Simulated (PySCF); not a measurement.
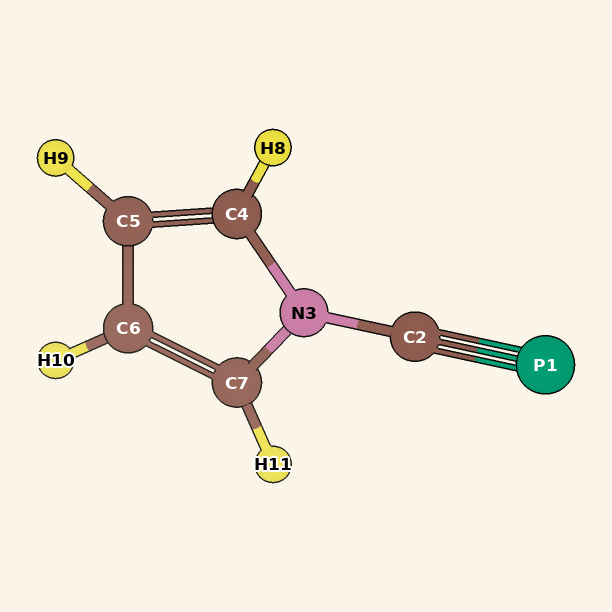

Computed geometry: GFN2-xTB optimisation. No frequency run is at hand to confirm it as a minimum. Properties computed with B3LYP/pcJ-1 indirect spin-spin coupling, non-relativistic, gas phase (PySCF 2.14.0). Isotopes: 13C, 1H, 15N, 31P.

Give the spin–spin coupling constants of these pairs, with the number of bonds between them: P1/C2, C2/N3, N3/C4, N3/C7, P1/N3, N3/C6, N3/H11, N3/C5, N3/H8, P1/C4, P1/C7, N3/H10, N3/H9.

```json
{"pair": "P1, C2", "bonds apart": "1", "J (Hz)": "65.5"}
{"pair": "C2, N3", "bonds apart": "1", "J (Hz)": "−23.0"}
{"pair": "N3, C4", "bonds apart": "1", "J (Hz)": "−16.0"}
{"pair": "N3, C7", "bonds apart": "1", "J (Hz)": "−16.0"}
{"pair": "P1, N3", "bonds apart": "2", "J (Hz)": "20.2"}
{"pair": "N3, C6", "bonds apart": "2", "J (Hz)": "−5.3"}
{"pair": "N3, H11", "bonds apart": "2", "J (Hz)": "−4.7"}
{"pair": "N3, C5", "bonds apart": "2", "J (Hz)": "−5.3"}
{"pair": "N3, H8", "bonds apart": "2", "J (Hz)": "−4.7"}
{"pair": "P1, C4", "bonds apart": "3", "J (Hz)": "3.0"}
{"pair": "P1, C7", "bonds apart": "3", "J (Hz)": "3.0"}
{"pair": "N3, H10", "bonds apart": "3", "J (Hz)": "−6.3"}
{"pair": "N3, H9", "bonds apart": "3", "J (Hz)": "−6.3"}
```

The geometry is semi-empirical. Around P such bond lengths and angles can be off by a tenth of an ångström or more and by several degrees, and values that hang on the shape move with them.

Run time: the B3LYP/pcJ-1 indirect spin-spin coupling run behind this (11 atoms in its input) needed 43 s of wall time on one thread of Arm Neoverse V2, with a peak memory of 0.92 GiB. The host was shared, so the time is rough.
